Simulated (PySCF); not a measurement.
Cu(PH3)(CN) (CH3CuNP).

Level of theory: PBE/def2-SVP (PySCF), at a geometry from GFN2-xTB. This is a single-reference result, which may miss multireference character in this system. No frequency check shows the geometry to be a minimum.

The calculation's input:

```python
import numpy as np
from pyscf import gto, scf, dft
from pyscf.scf import atom_ks, atom_hf
from scipy.linalg import block_diag

def solve(mol, dm0=None, hcore=None):
    mf = (dft.UKS if mol.spin else dft.RKS)(mol, xc='pbe')
    mf.grids.level = 3
    mf = mf.density_fit(auxbasis='def2-universal-jkfit')
    mf.conv_tol, mf.max_cycle = 1e-8, 80
    if hcore is not None:
        mf.get_hcore = lambda *args: hcore
    mf.kernel(dm0)
    if not mf.converged:
        mf = mf.newton().run(mf.mo_coeff, mf.mo_occ, max_cycle=30)
    assert mf.converged, 'SCF not converged'
    return mf

mol = gto.M(atom='''
Cu    -0.16155     0.00398     0.00022
P      2.07596    -0.00430    -0.00010
H      2.78912    -0.86822     0.80554
H      2.78952     1.13078     0.34849
H      2.78922    -0.26454    -1.15416
C     -2.05743     0.00003    -0.00153
N     -3.21113    -0.00702     0.00064
''', basis='def2-svp', charge=0, spin=0, verbose=4)
mf = solve(mol)
out = dict(e0=mf.e_tot, dm0=mf.make_rdm1(), c=mf.mo_coeff, occ=mf.mo_occ, eps=mf.mo_energy)
for name, dq, spin in [('cation', 1, 1), ('anion', -1, 1)]:
    ion = mol.copy().set(charge=mol.charge + dq, spin=spin).build()
    mi = solve(ion)
    if spin and dq > 0 and mol.nao < 130:
        c, _, stable, _ = mi.stability(return_status=True)
        if not stable:
            mi = solve(ion, mi.make_rdm1(c, mi.mo_occ))
    print(name, 'vertical energy change / eV', (mi.e_tot - mf.e_tot) * 27.211386)
    out.update({'e_' + name: mi.e_tot, 'dm_' + name: mi.make_rdm1(), 's2_' + name: mi.spin_square()[0], 'eps_' + name: mi.mo_energy, 'occ_' + name: mi.mo_occ})
# spherically averaged free atoms, for the promolecule
atm = atom_ks.get_atm_nrks(mol, xc='pbe')
pro = block_diag(*[(atm[a[0]][2] * atm[a[0]][3]) @ atm[a[0]][2].T for a in mol._atom])
np.savez('result.npz', pro=pro, **out)
```

Command:

```sh
OMP_NUM_THREADS=1 python input.py
```

The run took 4.7 min on 1 thread of Intel(R) Xeon(R) Processor @ 2.50GHz (Skylake/Cascade Lake) (shared host), peak memory 0.47 GiB.

Partitions, critical points and surface values were worked out afterwards from this run's density.

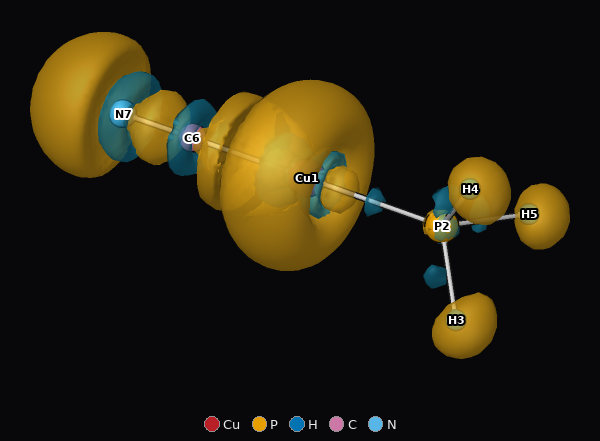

Fukui function f⁻ = ρ(N) − ρ(N−1) at fixed geometry, surfaces at ±0.02 e/Å³ (yellow positive, teal negative).

**On which atoms does the density change most on removal of an electron?**

f⁻ (Hirshfeld-condensed) is largest on Cu1 (0.38) and N7 (0.26); the vertical ionisation energy is 9.30 eV. Condensed values hint at sites of electrophilic attack but needn't mark the atom that reacts. Orbital relaxation makes it negative in places (0.18 e in all).
